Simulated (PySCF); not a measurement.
# SiH4Se (SMILES [SiH3][SeH]) at BP86/aug-cc-pVDZ

What is the vertical singlet–triplet gap of SiH4Se at BP86/aug-cc-pVDZ? The job is set up through a Python script.

Program for the calculation: PySCF 2.14.0.

## Step 1: Starting point

SiH4Se: 6 atoms, total charge 0, spin state singlet. SMILES: `[SiH3][SeH]`. Geometry: relaxed at PBE0-D4/def2-TZVP.

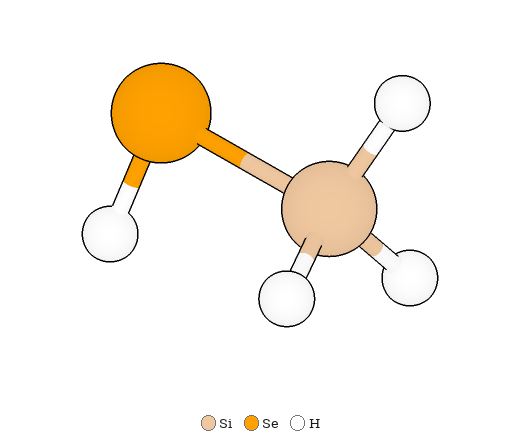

Viewed from a chosen angle; silicon light orange, selenium orange, hydrogen white.

## Step 2: A single-point energy at BP86/aug-cc-pVDZ

calc.py

```python
from pyscf import gto, dft

molecule = gto.M(
    atom=[
    ('Si', (-0.244700, -0.234500, -0.474600)),
    ('Se', (0.898700, -0.252100, 1.496900)),
    ('H', (-1.605500, 0.334200, -0.308700)),
    ('H', (-0.336900, -1.659600, -0.873400)),
    ('H', (0.479900, 0.537800, -1.514300)),
    ('H', (0.850600, 1.210300, 1.627900)),
],
    verbose=4,
    basis='aug-cc-pvdz',
    max_memory=1860,
    spin=0,
)

calc0 = dft.RKS(molecule, xc='bp86')
calc0.grids.level = 5
calc0.conv_tol = 1e-10
calc0.kernel()
if not calc0.converged:
    calc0 = calc0.newton().run(calc0.mo_coeff, calc0.mo_occ)

etot = calc0.e_tot
print('Final energy', etot)
```

Started as:

```bash
OMP_NUM_THREADS=1 python calc.py
```

The program printed:

```text
PySCF version 2.14.0

[... 75 lines left out ...]
converged SCF energy = -2693.73543488479
Final energy -2693.735434884794
```

It took 17 s on 1 thread of Arm Neoverse V1, shared host; peak memory 0.5 GiB.

## Step 3: The triplet at the same level

mol.xyz

```xyz
6
H4SeSi
Si    -0.244700    -0.234500    -0.474600
Se     0.898700    -0.252100     1.496900
H     -1.605500     0.334200    -0.308700
H     -0.336900    -1.659600    -0.873400
H      0.479900     0.537800    -1.514300
H      0.850600     1.210300     1.627900
```

job.py

```python
from pyscf import gto, dft

system = gto.Mole()
system.atom = 'mol.xyz'
system.verbose = 4
system.spin = 2
system.basis = 'aug-cc-pvdz'
system.max_memory = 1860
system.build()

mf = dft.UKS(system)
mf.xc = 'bp86'
mf.conv_tol = 1e-10
mf.grids.level = 5
mf.kernel()
if not mf.converged:
    mf = mf.newton().run(mf.mo_coeff, mf.mo_occ)

e_final = mf.e_tot
print(f'total energy: {e_final:.8f} hartree')
```

Started as:

```bash
OMP_NUM_THREADS=1 python job.py
```

The program printed:

```text
PySCF version 2.14.0

[... 62 lines left out ...]
[... the frontier-level lines of each cycle are left out ...]
[... 11 lines left out ...]
[... 11 lines left out ...]
[... 11 lines left out ...]
[... 11 lines left out ...]
[... 11 lines left out ...]
[... 11 lines left out ...]
[... 11 lines left out ...]
[... 5 lines left out ...]

cycle= 17 E= -2693.55796397161  delta_E= -1.86e-09  |g|= 1.31e-05  |ddm|= 0.00217


cycle= 18 E= -2693.55796397177  delta_E= -1.58e-10  |g|= 4.14e-06  |ddm|= 0.000311


cycle= 19 E= -2693.55796397181  delta_E= -4.46e-11  |g|= 1.93e-06  |ddm|= 0.000582


Extra cycle  E= -2693.55796397179  delta_E= 2.05e-11  |g|= 5.75e-06  |ddm|= 0.000147
converged SCF energy = -2693.55796397179  <S^2> = 2.0026721  2S+1 = 3.0017809
total energy: -2693.55796397 hartree
```

Run time: 50 s. Hardware: 1 thread of Arm Neoverse V1, shared host; peak memory 0.52 GiB.

## Step 4: Outcome

Level: BP86/aug-cc-pVDZ.

| quantity | value |
| --- | --- |
| singlet: total energy | -2693.73543 Eh |
| singlet: dipole moment | 0.84 D |
| singlet: HOMO energy | -6.04 eV |
| singlet: LUMO energy | -1.19 eV |
| singlet: HOMO–LUMO gap | 4.85 eV |
| triplet: total energy | -2693.55796 Eh |
| triplet: dipole moment | 1.69 D |
| triplet: HOMO energy (highest over α and β) | -2.20 eV |
| triplet: ⟨S²⟩ | 2.003 |
| vertical energy of the triplet above the singlet | 4.829 eV |

At this shape the triplet lies 4.83 eV (111 kcal/mol) above the singlet. Mulliken charges (singlet) run from -0.77 on Si1 to +0.32 on H5; in a basis this large or diffuse they mean little.
